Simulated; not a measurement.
**AlClH2O: molecular dynamics**

The plan is to follow the molecule's vibrations and see whether its bonds hold. The start is relaxed first. Runs: 150 steps of 0.5 fs under a Langevin thermostat at 1000 K; 150 steps of 0.25 fs under a Nosé-Hoover thermostat, set from 300 K to 75 K by a schedule.

All numbers below are computed with an electronic-structure code (RKS PBE0-D4/def2-SVP).

### Step 1. Starting point

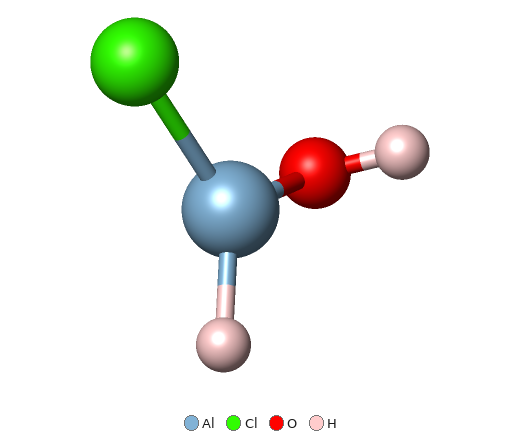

Start, viewed from a free direction; aluminium light blue, chlorine green, oxygen red, hydrogen pink.

As a file:

```xyz
5

Al    0.0000    0.0000    0.0000
Cl    0.0000    0.0000    2.2300
O     1.5415    0.0000   -0.8900
H     1.8414   -0.9519   -1.0449
H    -1.3510    0.0000   -0.7800
```

### Step 2. Relaxing the start

input.yaml reads:

```yaml
crystal:
  periodic: [false, false, false]
  atoms:
    - { symbol: Al, position_ang: [0.0, 0.0, 0.0] }
    - { symbol: Cl, position_ang: [0.0, 0.0, 2.23] }
    - { symbol: O, position_ang: [1.5415, 0.0, -0.89] }
    - { symbol: H, position_ang: [1.8414, -0.9519, -1.0449] }
    - { symbol: H, position_ang: [-1.351, 0.0, -0.78] }
basis:
  gaussian: { orbitals: def2-SVP }
hamiltonian:
  xc: pbe0
  dispersion: d4
relax:
  f_tol: 0.02
  max_steps: 40
```

Command:

```console
> dft run input.yaml --threads 1 --pin off --max-ram 2048MiB --backend cpu --events-out ev --progress --plain --runs-dir out
```

Standard output, shortened:

```text
Warning: RAYON_NUM_THREADS=1 ignored (pool sized by the plan → 1); use --threads N
[...]
Functional definition: PBE0
[...]
588 factors; integrals over basis functions are off by at most 3.1e-4 eV
[...]
mean field -21184.80986515 eV, -778.5274029645 hartree, gradient 2.3e-5 eV, S^2 0.000000; 0 other end points of the search recorded, 0 dependent functions left out
[...]
reference -21184.80989071 eV, -778.5274039035 hartree; 20, 20 occupied and 40, 40 virtual orbitals, 588 factors
relax step   1: F+E_penalty+E_count = -21184.87468265 eV  Δ(F+E_penalty+E_count) = +0.000e0 eV  max|allowed force component| = 2.174e0 eV/Å  Δτ_max = 0.0000 Å  (22 SCF iters, accepted)
[...]
relax step   3: F+E_penalty+E_count = -21185.16095988 eV  Δ(F+E_penalty+E_count) = -5.905e-2 eV  max|allowed force component| = 7.106e-1 eV/Å  Δτ_max = 0.0799 Å  (27 SCF iters, accepted)
[...]
relax step   5: F+E_penalty+E_count = -21185.14358807 eV  Δ(F+E_penalty+E_count) = +1.100e-1 eV  max|allowed force component| = 3.145e0 eV/Å  Δτ_max = 0.1949 Å  (27 SCF iters, rejected (line search))
[...]
relax step   7: F+E_penalty+E_count = -21185.34011549 eV  Δ(F+E_penalty+E_count) = -3.272e-2 eV  max|allowed force component| = 2.351e-1 eV/Å  Δτ_max = 0.1000 Å  (26 SCF iters, accepted)
[...]
relax step   9: F+E_penalty+E_count = -21185.35140791 eV  Δ(F+E_penalty+E_count) = -1.100e-3 eV  max|allowed force component| = 4.189e-2 eV/Å  Δτ_max = 0.0241 Å  (21 SCF iters, accepted)
[...]
relax step  10: F+E_penalty+E_count = -21185.35165701 eV  Δ(F+E_penalty+E_count) = -2.491e-4 eV  max|allowed force component| = 1.991e-3 eV/Å  Δτ_max = 0.0073 Å  (20 SCF iters, accepted)
588 factors; integrals over basis functions are off by at most 5.1e-4 eV
mean field -21185.28455339 eV, -778.5448474356 hartree, gradient 1.3e-5 eV, S^2 0.000000; 1 other end points of the search recorded, 0 dependent functions left out
[...]
reference -21185.28457835 eV, -778.5448483526 hartree; 20, 20 occupied and 40, 40 virtual orbitals, 588 factors
Total energy: -21185.35168196 eV, -778.5473143648 hartree
Atom 0 at    -0.072499    -0.074743    -0.041645 Å, force     0.001991     0.000570     0.001280 eV/Å
Atom 1 at     0.130083    -0.081707     2.052353 Å, force    -0.000097    -0.000289    -0.000837 eV/Å
Atom 2 at     1.263067    -0.413788    -1.022397 Å, force     0.000564    -0.000581    -0.001383 eV/Å
Atom 3 at     2.157053    -0.622617    -0.747655 Å, force    -0.001236     0.000374     0.001182 eV/Å
Atom 4 at    -1.445804     0.240956    -0.725555 Å, force    -0.001222    -0.000073    -0.000242 eV/Å
Dipole moment:     0.191055    -0.047593    -0.078328 e Å
```

Run time: 14 s. Hardware: 1 thread of Arm Neoverse V2, shared host; peak memory 0.12 GiB.

Step by step:

```csv
step,energy from step 1 (eV),largest force component (eV/Å)
1,0.0000,2.1742
2,-0.2272,0.9811
3,-0.2863,0.7106
4,-0.3789,0.6849
5x,-0.2689,3.1449
6,-0.4327,0.2934
7,-0.4654,0.2351
8,-0.4756,0.0840
9,-0.4767,0.0419
10,-0.4770,0.0020
```

Step 1 is the start. 1 step was tried and not accepted (5; marked x where the table lists them).

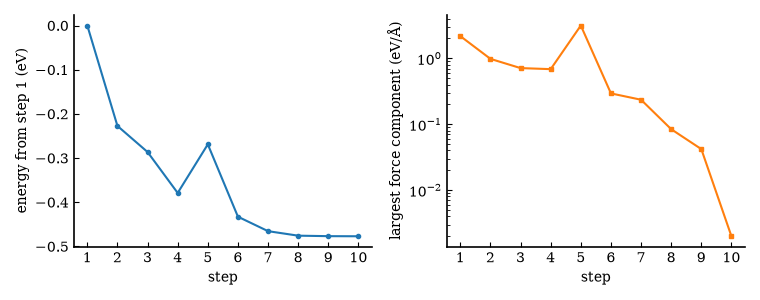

How energy and force went from step to step.

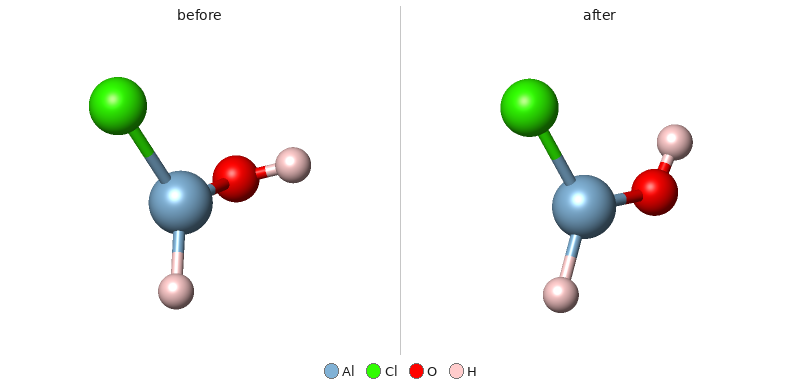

The structure before (left) and after (right), drawn at the same scale.

After: Bond lengths: Al1–Cl2 2.104 Å, Al1–O3 1.691 Å, O3–H4 0.958 Å, Al1–H5 1.566 Å. Angles: Cl2–Al1–O3 120.0°, Cl2–Al1–H5 121.3°, O3–Al1–H5 118.7°, Al1–O3–H4 127.9°.

### Step 3. Run 1

150 steps of 0.5 fs under a Langevin thermostat at 1000 K, from the relaxed start.

input.yaml reads:

```yaml
crystal:
  periodic: [false, false, false]
  atoms:
    - { symbol: Al, position_ang: [-0.072499, -0.074743, -0.041645] }
    - { symbol: Cl, position_ang: [0.130083, -0.081707, 2.052353] }
    - { symbol: O, position_ang: [1.263067, -0.413788, -1.022397] }
    - { symbol: H, position_ang: [2.157053, -0.622617, -0.747655] }
    - { symbol: H, position_ang: [-1.445804, 0.240956, -0.725555] }
basis:
  gaussian: { orbitals: def2-SVP }
hamiltonian:
  xc: pbe0
  dispersion: d4
md:
  timestep: 0.5
  n_steps: 150
  ensemble: nvt_langevin
  temperature: 1000.0
  initial_velocities: maxwell_boltzmann
  seed: 564884
  friction: 0.05
```

Command:

```console
> dft run input.yaml --threads 1 --pin off --max-ram 2048MiB --backend cpu --events-out ev --progress --plain --runs-dir out
```

Standard output, shortened:

```text
Warning: RAYON_NUM_THREADS=1 ignored (pool sized by the plan → 1); use --threads N
[...]
[... 1 set-up line as earlier in the session ...]
[...]
588 factors; integrals over basis functions are off by at most 3.3e-4 eV
[...]
mean field -21185.28455607 eV, -778.5448475339 hartree, gradient 2.4e-5 eV, S^2 0.000000; 0 other end points of the search recorded, 0 dependent functions left out
[...]
reference -21185.28458103 eV, -778.5448484510 hartree; 20, 20 occupied and 40, 40 virtual orbitals, 588 factors
md step     0: t =     0.00 fs  T =   800.0 K  F+E_penalty+E_count = -21185.35165968 eV  E_kin = 0.517040 eV  (22 SCF iters)
[...]
md step    19: t =     9.50 fs  T =   733.1 K  F+E_penalty+E_count = -21185.24251937 eV  E_kin = 0.473816 eV  (22 SCF iters, 3 dispersion substeps)
[...]
md step    38: t =    19.00 fs  T =   860.2 K  F+E_penalty+E_count = -21185.10502783 eV  E_kin = 0.555972 eV  (22 SCF iters, 3 dispersion substeps)
[...]
md step    57: t =    28.50 fs  T =  1403.6 K  F+E_penalty+E_count = -21184.88845909 eV  E_kin = 0.907122 eV  (23 SCF iters, 3 dispersion substeps)
[...]
md step    74: t =    37.00 fs  T =   794.8 K  F+E_penalty+E_count = -21184.50404004 eV  E_kin = 0.513704 eV  (25 SCF iters, 3 dispersion substeps)
md step    75: t =    37.50 fs  T =   812.6 K  F+E_penalty+E_count = -21184.45266793 eV  E_kin = 0.525167 eV  (26 SCF iters, 3 dispersion substeps)
```

### Step 4. The log goes on: dynamics from the start

Output, continued, shortened:

```text
md step    76: t =    38.00 fs  T =   699.8 K  F+E_penalty+E_count = -21184.41935090 eV  E_kin = 0.452298 eV  (26 SCF iters, 3 dispersion substeps)
[...]
md step    94: t =    47.00 fs  T =   864.6 K  F+E_penalty+E_count = -21184.50979289 eV  E_kin = 0.558822 eV  (25 SCF iters, 3 dispersion substeps)
[...]
md step   112: t =    56.00 fs  T =   978.8 K  F+E_penalty+E_count = -21184.90059587 eV  E_kin = 0.632597 eV  (24 SCF iters, 3 dispersion substeps)
[...]
md step   130: t =    65.00 fs  T =  1924.6 K  F+E_penalty+E_count = -21185.10722706 eV  E_kin = 1.243875 eV  (24 SCF iters, 3 dispersion substeps)
[...]
md step   148: t =    74.00 fs  T =   794.0 K  F+E_penalty+E_count = -21184.94808793 eV  E_kin = 0.513147 eV  (22 SCF iters, 3 dispersion substeps)
[...]
md step   149: t =    74.50 fs  T =   804.1 K  F+E_penalty+E_count = -21184.97605341 eV  E_kin = 0.519662 eV  (22 SCF iters, 3 dispersion substeps)
[...]
md step   150: t =    75.00 fs  T =   679.2 K  F+E_penalty+E_count = -21184.99669669 eV  E_kin = 0.438955 eV  (24 SCF iters, 3 dispersion substeps)
Total energy: -21184.99672126 eV, -778.5342697999 hartree
Atom 0 at    -0.171693    -0.061115     0.126398 Å, force    -0.246746    -1.101427    -2.014033 eV/Å
Atom 1 at     0.440458    -0.354969     2.072201 Å, force     0.537340    -0.024555     0.666047 eV/Å
Atom 2 at     0.724455    -0.837979    -1.236493 Å, force    -0.520532     0.780695     2.309314 eV/Å
Atom 3 at     1.420906    -1.345769    -0.773922 Å, force    -0.176781     0.161990    -0.663726 eV/Å
Atom 4 at    -1.690380     0.407550     0.023080 Å, force     0.406719     0.183297    -0.297602 eV/Å
Dipole moment:     0.145376     0.085187     0.034087 e Å
```

Wall time 2.8 min (1 thread of Arm Neoverse V2, shared host); peak memory 0.11 GiB.

### Step 5. The trajectory

One step in 8; energies are changes from step 0:

```csv
time (fs),T (K),potential energy change (meV/atom)
0.0,800,0.0
4.0,637,11.0
8.0,592,19.9
12.0,968,29.1
16.0,796,41.8
20.0,907,54.7
24.0,980,47.0
28.0,1380,82.0
32.0,1204,133.4
36.0,877,150.1
40.0,732,173.7
44.0,653,150.3
48.0,1057,149.6
52.0,1300,108.2
56.0,979,90.2
60.0,1590,61.0
64.0,2254,61.1
68.0,1269,72.8
72.0,582,84.4
75.0,679,71.0
```

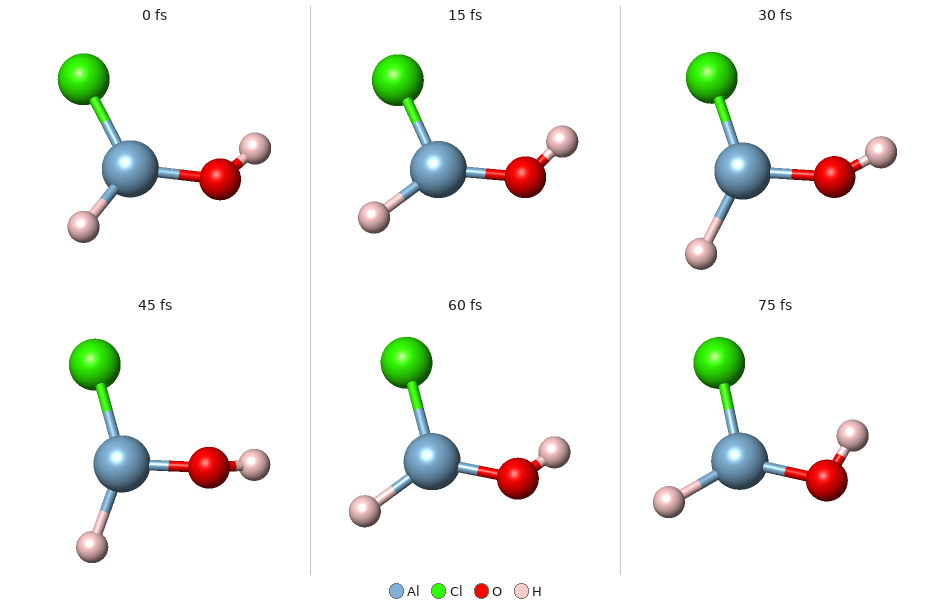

The system at six times, viewed from a chosen angle. Sticks join atoms within a bonding distance in each frame.

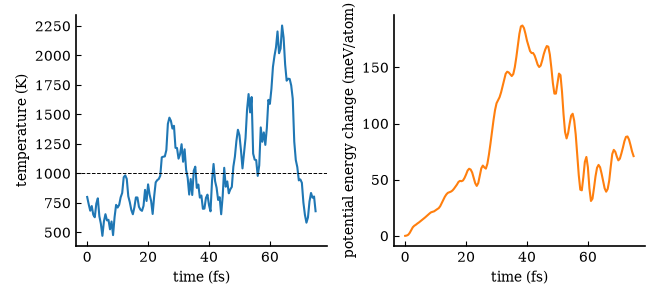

Traces against time; each panel has its own scale. The dashed line is the set temperature.

(Part 1 of 2 ends here.)
